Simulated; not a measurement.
# Sn2Ru: what a guessed cell relaxes into, part 3 of 3

Where does this trial cell of Sn2Ru go when cell and atoms are let free?

DFT PBE, scalar-relativistic, plane waves, PAW.

**4. Spin check on a coarse mesh**

Input file input.yaml:

```yaml
crystal:
  lattice:
    - [4.1544199409, 0.0, 0.0]
    - [0.0, 4.1544199409, 0.0]
    - [0.0, 0.0, 5.0648864493]
  atoms:
    - { symbol: Sn, position: [0.0, 0.0, 0.5] }
    - { symbol: Sn, position: [0.5, 0.5, 0.5] }
    - { symbol: Ru, position: [0.0, 0.0, 0.0], spin: 1.0 }
basis:
  ecutwfc: 420
kpoints:
  mp_grid: { grid: [4, 4, 4] }
hamiltonian:
  xc: pbe
scf:
  occupations: { method: gaussian, width: 0.1 }
  lower_state_search: "off"
output:
  forces: true
  stress: true
  eigenvalues: true
  populations: true
magnetization:
  spin_polarized: true
```

The run is started by

```console
> dft run input.yaml --threads 1 --pin off --max-ram 2560MiB --backend cpu --events-out ev --progress --plain --runs-dir out
```

Standard output, cut to the lines that bear on the results:

```text
[...]
SCF converged after 17 iterations
Magnetization: 1.7392 μB (22.8696 up, 21.1304 down)
Absolute magnetization: 1.9437 μB (∫|ρ↑−ρ↓|, with the PAW one-centre terms)
Spin contamination: 0.0664 ħ² per cell (⟨S²⟩ above its minimum at these occupations)
Per-site moments (μB) at R_I (Å): [(-0.012328099306855028, 1.0446328301681251), (-0.013307298298591102, 1.21176763624414), (1.499194366995623, 1.0446328301681251)]
[...]
        0.760387       0.000000      -0.000000
        0.000000       0.760387       0.000000
       -0.000000       0.000000       2.519693
  P = ⅓ Tr σ = 1.3468 GPa (13.468 kbar)
--- Band table (eV; the first three rows and the last of 36) ---
[... band rows left out ...]
[...]
--- Löwdin populations: 3 sites ---
  site symbol       q [e]    m [muB]
     0     Sn     14.0247    -0.0030
     1     Sn     13.9292    -0.0649
     2     Ru     15.9158     1.8154
  spilling = 0.002962 (of n_electrons = 44.000000)
```

Run time: 2.9 s. Hardware: 1 thread of AMD EPYC 9R45 (Zen 5), shared host; peak memory 0.43 GiB.

Site by site:

```
atom  moment in the atom's sphere (μB)  Löwdin electrons
 Sn1                             -0.01             14.02
 Sn2                             -0.01             13.93
 Ru3                              1.50             15.92
```

The same cell is solved with trial moments on Ru. The largest site moment that stays is 1.50 μB and the cell's total 1.74 μB. The workflow keeps spin only above 0.25 μB on a site, so spin is kept from here on.

**5. Full relaxation**

The end of the coarse run is made exact in the group found at a tolerance of 0.06 Å and reduced to its primitive cell, now 3 atoms.

Input file input.yaml:

```yaml
crystal:
  lattice:
    - [4.1544199409, 0.0, 0.0]
    - [0.0, 4.1544199409, 0.0]
    - [0.0, 0.0, 5.0648864493]
  atoms:
    - { symbol: Sn, position: [0.0, 0.0, 0.5] }
    - { symbol: Sn, position: [0.5, 0.5, 0.5] }
    - { symbol: Ru, position: [0.0, 0.0, 0.0], spin: 1.65 }
basis:
  ecutwfc: 420
kpoints:
  mp_grid: { grid: [12, 12, 10] }
hamiltonian:
  xc: pbe
scf:
  occupations: { method: gaussian, width: 0.1 }
output:
  forces: true
  stress: true
  eigenvalues: true
  populations: true
  write_density: true
  write_potential: true
  elf: true
  volumetric_format: npy
magnetization:
  spin_polarized: true
relax:
  adjacent_minimum: "off"
  f_tol: 0.01
  max_steps: 80
  cell: { stress_tol: 0.05 }
```

The run is started by

```console
> dft run input.yaml --threads 1 --pin off --max-ram 2560MiB --backend cpu --events-out ev --progress --plain --runs-dir out
```

Standard output:

```text
Warning: RAYON_NUM_THREADS=1 ignored (pool sized by the plan → 1); use --threads N
[... 9 set-up lines as earlier in the session ...]
Crystal: 3 atoms, lattice volume = 87.416 Å³
Basis set: ecut = 420 eV, 1705 PW (Γ), exchange–correlation on 60×60×72 points (8 copies of the dense FFT grid, shifted against one another)
Bands: 28, of which v1, the nominal top of the filled ones, is band 22 counted from 1 (21 counted from 0)
[... 1 set-up line as earlier in the session ...]
Space group: P4/mmm (ITA 123), of the structure as read, at distance tolerance 4.4e-5 Å
Magnetic group: BNS 123.339 (UNI 999), of the structure as read, at distance tolerance 4.4e-5 Å
k-points: 168 of 1440
[... 5 set-up lines as earlier in the session ...]
Initial density: superposition of atomic densities (chi_scale 0.1, normalization cell)
Starting moments: Σ|m| = 1.65 μB on 1 of 3 sites
[... 2 set-up lines as earlier in the session ...]
iter 1 solved again at ethr=2.21e-3 eV; its pass at ethr=3.10e-3 eV (dr2=9.72e-1 eV) is discarded
SCF iter   1: F=—  HF=-17923.529581 eV  |F-HF|=—  |Δ(HF+E_count)|=         —  Δρ=2.17e-2 (↑1.55e-2 ↓2.17e-2)  dr2=9.78e-1  dr2_m=1.06e-1  M=1.506 μB ∫|m|=1.680 μB  β_m=0.30  ethr=2.21e-3  ⟨swp⟩=1.0  Hψ=53475  notcnv=0
Mixer restart at iter 1: flushing history
preconditioner: auto → Kerker (q_TF=auto, 2.433 Å⁻¹)  [metal: Δε(μ)=0.001 eV  Ē_g=16.021 eV  σ=0.100 eV  W_gap=0.01  n_scr=18 (ndim 8)  ℏωp=23.8 eV  f_vac=0.011  D(μ)=3.24/eV (n_scr^D=28)]
spin=Collinear: Kerker preconditioning applied to the charge; magnetization (m = ρ↑ − ρ↓) channel mixes plain (no charge-response kernel on spin).
SCF iter   2: F=—  HF=-17923.327276 eV  |F-HF|=—  |Δ(HF+E_count)|=   2.02e-1  Δρ=1.56e-2 (↑1.05e-2 ↓1.56e-2)  dr2=4.98e-1  dr2_m=5.62e-2  M=1.498 μB ∫|m|=1.691 μB  β_m=0.61  ethr=2.21e-3  ⟨swp⟩=2.0  Hψ=10449  notcnv=0
SCF iter   3: F=—  HF=-17923.213011 eV  |F-HF|=—  |Δ(HF+E_count)|=   1.14e-1  Δρ=3.60e-3 (↑2.87e-3 ↓3.60e-3)  dr2=6.24e-2  dr2_m=1.73e-3  M=1.476 μB ∫|m|=1.724 μB  β_m=0.81  ethr=1.13e-3  ⟨swp⟩=2.8  Hψ=14778  notcnv=0  defer=105
SCF iter   4: F=—  HF=-17923.202161 eV  |F-HF|=—  |Δ(HF+E_count)|=         —  Δρ=2.02e-3 (↑7.76e-4 ↓2.02e-3)  dr2=5.07e-3  dr2_m=9.02e-4  M=1.502 μB ∫|m|=1.789 μB  β_m=0.81  ethr=1.42e-4  ⟨swp⟩=2.1  Hψ=14043  notcnv=0  defer=260
Mixer restart at iter 4: flushing history
SCF iter   5: F=—  HF=-17923.205401 eV  |F-HF|=—  |Δ(HF+E_count)|=   3.24e-3  Δρ=1.11e-3 (↑6.34e-4 ↓1.11e-3)  dr2=1.28e-3  dr2_m=4.22e-4  M=1.514 μB ∫|m|=1.810 μB  β_m=0.90  ethr=1.15e-5  ⟨swp⟩=2.0  Hψ=17379  notcnv=0  defer=260
SCF iter   6: F=—  HF=-17923.205742 eV  |F-HF|=—  |Δ(HF+E_count)|=   3.40e-4  Δρ=6.55e-4 (↑1.74e-4 ↓6.55e-4)  dr2=5.97e-4  dr2_m=9.22e-5  M=1.523 μB ∫|m|=1.826 μB  β_m=0.95  ethr=2.91e-6  ⟨swp⟩=2.0  Hψ=13987  notcnv=0  defer=263
SCF iter   7: F=—  HF=-17923.205720 eV  |F-HF|=—  |Δ(HF+E_count)|=   2.12e-5  Δρ=4.18e-4 (↑9.33e-5 ↓4.18e-4)  dr2=3.12e-4  dr2_m=2.97e-5  M=1.526 μB ∫|m|=1.835 μB  β_m=0.98  ethr=1.36e-6  ⟨swp⟩=2.1  Hψ=17116  notcnv=0  defer=264
SCF iter   8: F=—  HF=-17923.205839 eV  |F-HF|=—  |Δ(HF+E_count)|=   1.19e-4  Δρ=1.79e-4 (↑4.17e-5 ↓1.79e-4)  dr2=4.66e-5  dr2_m=5.92e-6  M=1.524 μB ∫|m|=1.831 μB  β_m=0.99  ethr=7.10e-7  ⟨swp⟩=2.0  Hψ=11513  notcnv=0  defer=262
SCF iter   9: F=—  HF=-17923.205835 eV  |F-HF|=—  |Δ(HF+E_count)|=   4.56e-6  Δρ=4.13e-5 (↑1.89e-5 ↓4.13e-5)  dr2=2.78e-6  dr2_m=3.03e-7  M=1.526 μB ∫|m|=1.832 μB  β_m=0.96  ethr=1.06e-7  ⟨swp⟩=2.0  Hψ=16421  notcnv=0  defer=262
SCF iter  10: F=—  HF=-17923.205836 eV  |F-HF|=—  |Δ(HF+E_count)|=   9.64e-7  Δρ=2.27e-5 (↑7.40e-6 ↓2.27e-5)  dr2=1.46e-6  dr2_m=7.76e-8  M=1.526 μB ∫|m|=1.832 μB  β_m=0.98  ethr=6.31e-9  ⟨swp⟩=2.0  Hψ=15899  notcnv=0  defer=262
SCF iter  11: F=—  HF=-17923.205836 eV  |F-HF|=—  |Δ(HF+E_count)|=   2.00e-7  Δρ=3.65e-6 (↑2.90e-6 ↓3.65e-6)  dr2=5.98e-8  dr2_m=6.46e-10  M=1.526 μB ∫|m|=1.832 μB  β_m=0.99  ethr=3.31e-9  ⟨swp⟩=2.0  Hψ=11222  notcnv=0  defer=262
SCF iter  12: F=-17923.205836 eV  HF=-17923.205836 eV  |F-HF|=3.46e-10  |Δ(HF+E_count)|=   1.67e-8  Δρ=7.28e-7 (↑4.45e-7 ↓7.28e-7)  dr2=1.00e-9  dr2_m=5.12e-11  M=1.526 μB ∫|m|=1.832 μB  ethr=1.36e-10  ⟨swp⟩=10.6  Hψ=62357  notcnv=0
the search or the solves at the SCF's close seem to have found levels that the self-consistency loop had missed (the run counts 1). By its estimate they hold under 1e-12 electrons; where the run keeps them, the occupations were computed again with them
SCF 1 converged in 12 iterations: F = -17923.205836 eV  dr2 = 1.00e-9
relax step   1: F+E_penalty+E_count = -17923.20583594 eV  Δ(F+E_penalty+E_count) = +0.000e0 eV  max|allowed force component| = 1.068e-28 eV/Å  Δτ_max = 0.0000 Å  P = +1.205 GPa  Ω = 87.416 Å³  (12 SCF iters, dr2 threshold 1.00e-7 eV, accepted)
[... 19 lines left out ...]
relax step   2: F+E_penalty+E_count = -17923.21263269 eV  Δ(F+E_penalty+E_count) = -6.797e-3 eV  max|allowed force component| = 1.762e-29 eV/Å  Δτ_max = 0.0000 Å  P = -0.419 GPa  Ω = 89.877 Å³  energy of the carried Pulay correction = -6.811e-4 eV  (10 SCF iters, dr2 threshold 3.00e-7 eV, accepted)
[... 14 lines left out ...]
relax step   3: F+E_penalty+E_count = -17923.21421146 eV  Δ(F+E_penalty+E_count) = -1.579e-3 eV  max|allowed force component| = 1.278e-29 eV/Å  Δτ_max = 0.0000 Å  P = -0.027 GPa  Ω = 89.258 Å³  energy of the carried Pulay correction = -5.102e-4 eV  (8 SCF iters, dr2 threshold 3.00e-7 eV, accepted)
[... 13 lines left out ...]
relax step   4: F+E_penalty+E_count = -17923.21422841 eV  Δ(F+E_penalty+E_count) = -1.695e-5 eV  max|allowed force component| = 4.109e-32 eV/Å  Δτ_max = 0.0000 Å  P = -0.001 GPa  Ω = 89.221 Å³  energy of the carried Pulay correction = -4.998e-4 eV  (8 SCF iters, dr2 threshold 1.15e-8 eV, accepted)
[... 13 lines left out ...]
relax step   5: F+E_penalty+E_count = -17923.21471253 eV  Δ(F+E_penalty+E_count) = -4.841e-4 eV  max|allowed force component| = 4.240e-30 eV/Å  Δτ_max = 0.0000 Å  P = -0.003 GPa  Ω = 89.221 Å³  stress off target by 4.74e-3 GPa  SCF on the basis re-selected at this cell (its energy is not comparable with the rows above)  (9 SCF iters)
basis re-selected at this cell: Δ(F+E_penalty+E_count) = -4.841e-4 eV, ΔP = -0.003 GPa vs the last step (what re-selecting the basis moved, of the pressure what is left beyond the Pulay correction that the steps carried, after the strain that the cell walked since its last selection, with what the two solves' SCF thresholds leave and, on support functions, any second-order correction that the steps lacked; it is no measure of the basis error at this ecutwfc). This SCF's stress stands 4.74e-3 GPa from its target on what of the cell is left free (relax.cell.stress_tol is 5.00e-2 GPa) and its largest allowed force component is 4.24e-30 eV/Å (relax.f_tol is 1.00e-2 eV/Å): within both
SCF converged after 9 iterations
Magnetization: 1.5815 μB (22.7908 up, 21.2092 down)
Absolute magnetization: 1.9105 μB (∫|ρ↑−ρ↓|, with the PAW one-centre terms)
Spin contamination: 0.0945 ħ² per cell (⟨S²⟩ above its minimum at these occupations)
Per-site moments (μB) at R_I (Å): [(-0.021808652148084817, 1.056382924338892), (-0.0309263634681828, 1.2173894909841896), (1.457187510076848, 1.056382924338892)]
Free energy (F): -17923.214713 eV
Harris-Foulkes:  -17923.214713 eV  (|F-HF|=0.00e0)
Internal energy: -17923.199503 eV  (E = F + TS)
E sigma→0 (E₀):  -17923.207108 eV
Entropy (-TS):   -0.015209 eV (-5.070 meV/atom)
Fermi energy:    8.878028 eV
--- Per-component energies (eV) ---
  E_band       = -478.549418
  E_kinetic    = 886.818748
  E_local      = -4330.123529  (includes V_loc(G=0)·N_el)
  E_nonlocal   = 284.659197
  E_hartree    = 2020.733950
  E_xc         = -951.714687
  E_vxc        = -425.746240  (∫ρ·V_xc dr)
  E_paw        = -11735.796937  (= ΣΔE_a)
  E_vpaw       = -935.625336  (= ΣTr[D̂ρ^β])
  E_aug_tail   = -0.000185  (compensation charges beyond the density's cutoff)
  E_ewald      = -4097.776060
  E_smearing   = -0.015209  (= −TS)
  E_closure    = 0.000000  (closes the sum)
  Σ components = -17923.214713   (vs F -17923.214713, Δ=0.00e0)
--- Forces (eV/Å), atoms counted from 1 ---
  atom   1  Sn    -0.00000000    -0.00000000     0.00000000
  atom   2  Sn    -0.00000000     0.00000000     0.00000000
  atom   3  Ru     0.00000000     0.00000000     0.00000000
  max |Σ_I F_I| component: 6.21e-30 eV/Å
--- Stress (GPa, compression-positive) ---
       -0.002465      -0.000000      -0.000000
       -0.000000      -0.002465       0.000000
       -0.000000       0.000000      -0.004738
  P = ⅓ Tr σ = -0.0032 GPa (-0.032 kbar)
--- Band table (eV; the first three rows and the last of 336) ---
  k-point 0 ↑: bands = ["-63.4849", "-33.6575", "-33.6575", "-33.3758", "-12.8938", "-12.7338", "-12.7170", "-12.6550", "-12.6550", "-12.2262", "-12.2146", "-12.1427", "-12.1427", "-12.1000", "-1.2943", "5.3570", "6.9553", "7.2173", "7.5800", "7.5800", "7.6075", "7.6108", "7.6108", "7.9586", "10.9390", "13.1231", "13.2601", "15.9958"]
[... 3 lines left out ...]
--- Relaxed structure (4 steps of the walk, 4 accepted, 1 SCFs on fresh bases) ---
  F+E_penalty+E_count = -17923.21471253 eV   max|allowed force component| = 4.240e-30 eV/Å   (the final SCF, on the basis selected at the relaxed cell)
  cell:  # Å, volume = 89.2213 Å³
    - [4.173693888097744, -4.957774161928097e-34, 2.1633923938056825e-33]
    - [-3.1549471939542438e-34, 4.173693888097744, -8.563428097875804e-34]
    - [2.857305856058589e-33, -1.0440155677446968e-33, 5.121856602855234]
  atoms:
    - { symbol: Sn, position: [2.3420739144388192e-35, -1.4293894405647227e-34, 0.5] }
    - { symbol: Sn, position: [0.5, 0.5, 0.5] }
    - { symbol: Ru, position: [-3.814924520426116e-35, -9.223425106346687e-35, -2.8518851760044075e-35] }
--- Löwdin populations: 3 sites ---
  site symbol       q [e]    m [muB]
     0     Sn     14.0447    -0.0395
     1     Sn     13.9274    -0.1188
     2     Ru     15.9048     1.7528
  spilling = 0.002797 (of n_electrons = 44.000000)
```

Wall time 90 s (1 thread of AMD EPYC 9R45 (Zen 5), shared host); peak memory 0.87 GiB.

The steps of the relaxation:

| step | energy from step 1 (eV/cell) | largest force component (eV/Å) | pressure (GPa) | volume (Å³) |
| --- | --- | --- | --- | --- |
| 1 | 0.0000 | 0.0000 | 1.20 | 87.42 |
| 2 | -0.0068 | 0.0000 | -0.42 | 89.88 |
| 3 | -0.0084 | 0.0000 | -0.03 | 89.26 |
| 4 | -0.0084 | 0.0000 | 0.00 | 89.22 |
| 5 | -0.0089 | 0.0000 | 0.00 | 89.22 |

Step 1 is the start. Step 5 repeats the geometry before it on a plane-wave basis chosen anew for that cell, so its energy need not be comparable with the rows above.

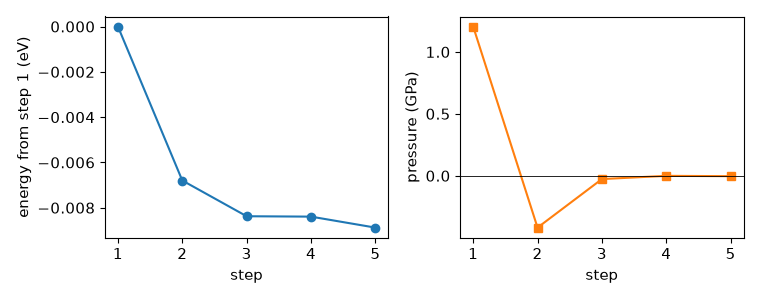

Energy and pressure along the relaxation.

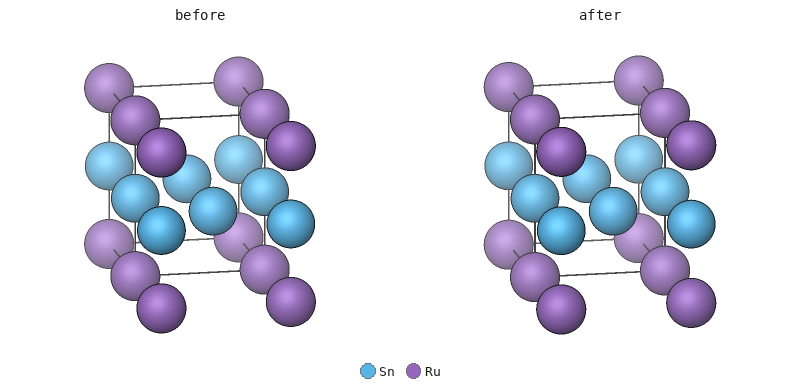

Before and after, at one scale. The change is too small to see at this scale.

|  | before | after | change |
| --- | --- | --- | --- |
| a (Å) | 4.154 | 4.174 | +0.5 % |
| b (Å) | 4.154 | 4.174 | +0.5 % |
| c (Å) | 5.065 | 5.122 | +1.1 % |
| volume (Å³/atom) | 29.14 | 29.74 | +2.1 % |
| shortest distance (Å) | 2.532 | 2.561 | +1.1 % |
| space group (0.01 Å) | P4/mmm | P4/mmm | same |

Forces and stress were held to the start's 16 operations: a distortion of lower symmetry was not tested.

Site by site:

```
atom  moment in the atom's sphere (μB)  Löwdin electrons
 Sn1                             -0.02             14.04
 Sn2                             -0.03             13.93
 Ru3                              1.46             15.90
```

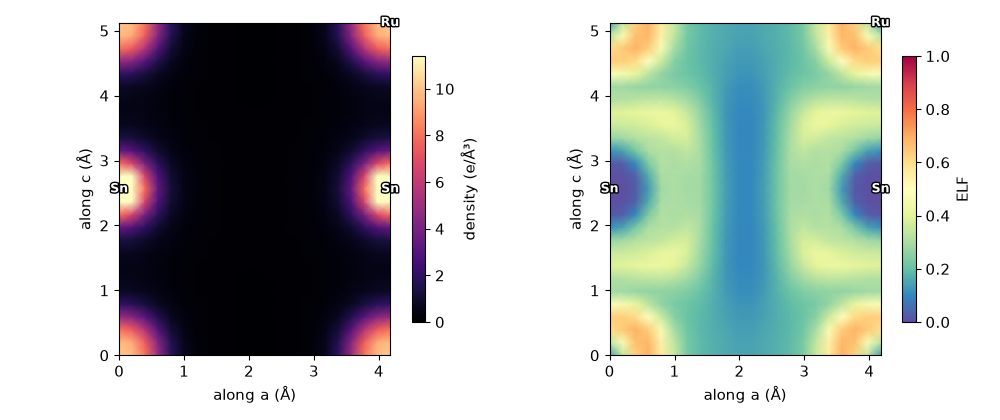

Density (left) and ELF (right) in a lattice plane of the grid's cell (edges 4.17 and 5.12 Å, at 1.000 of the third edge), which holds Sn and Ru. Only atoms in the plane are labelled; the density scale stops at 11.41 e/Å³. Both are smooth fields of the valence electrons: close to the nuclei they are not physical.

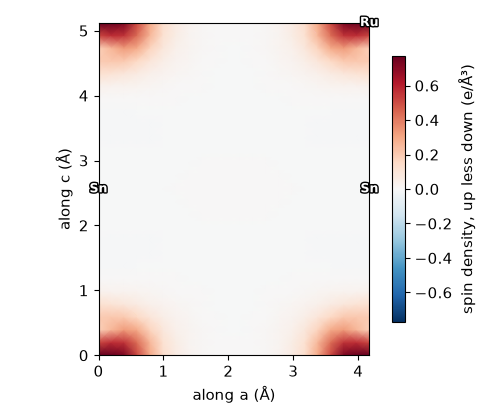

Spin density in a lattice plane of the grid's cell (edges 4.17 and 5.12 Å, at 1.000 of the third edge), which holds Sn and Ru.

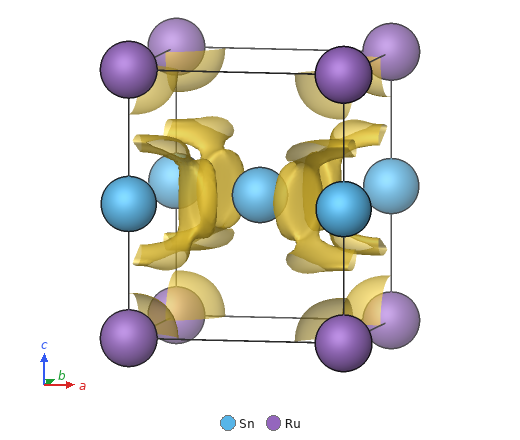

Surface of ELF = 0.40, drawn in one cell.

Maxima of ELF outside the ion cores: 0.45 on the Sn–Sn line, 1.4 Å from Sn.

**6. What came out**

The summary covers parts 1 to 3. Changes of volume or cell count from the first structure of part 1.

```
                              quantity                                                                      value
symmetry at the end (tolerance 0.05 Å)                                               space group P4/mmm (No. 123)
                     conventional cell  a = 4.174 Å, b = 4.174 Å, c = 5.122 Å, α = 90.00°, β = 90.00°, γ = 90.00°
                                volume                                                              29.74 Å³/atom
     energy over the elements, grey Sn                                                              +1.30 eV/atom
                       gap on the mesh                                                               none (metal)
                          total moment                                                               1.58 μB/cell
```

The symmetry goes from space group I4/mmm (No. 139) to space group P4/mmm (No. 123), and the volume per atom grows by 19.0 % from the first guess. The formation energy is positive, so the separate elements lie lower. No finished test with a distortion of lower symmetry is shown, so the end may be a saddle point. Other magnetic orders were not searched.
